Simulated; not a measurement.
The californium ion Cf²⁺ in the configuration [Rn] 5f10 (high spin). It sits in a hard spherical wall of radius 3 bohr. Theory: scalar-relativistic Kohn-Sham, LDA (Slater exchange, Perdew-Wang correlation), spin-polarised, spherical densities, point nucleus (computed with the in-house radial solver).

Wanted: the number of electrons inside radius r (solid) and the radial density 4πr²ρ (dashed).

The count levels off at 96 electrons. Half of them lie within 0.323 bohr, 90 % within 1.25 bohr and 99 % within 2.15 bohr. The radial density has minima at 0.0155, 0.0682 and 0.190 bohr, where the count stands at 1.8, 10.8 and 30.2; these part the shells that the density resolves.

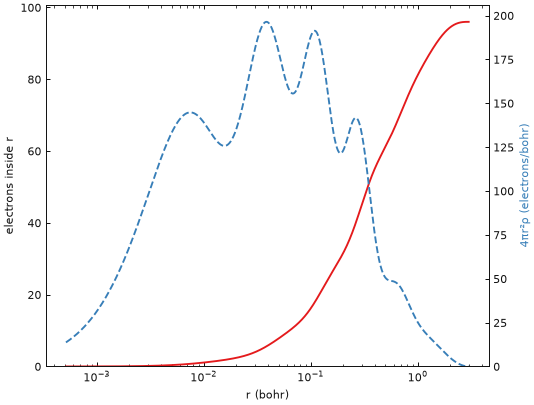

Timing: the run behind this took 0.32 s of wall time on one thread (processor not recorded).
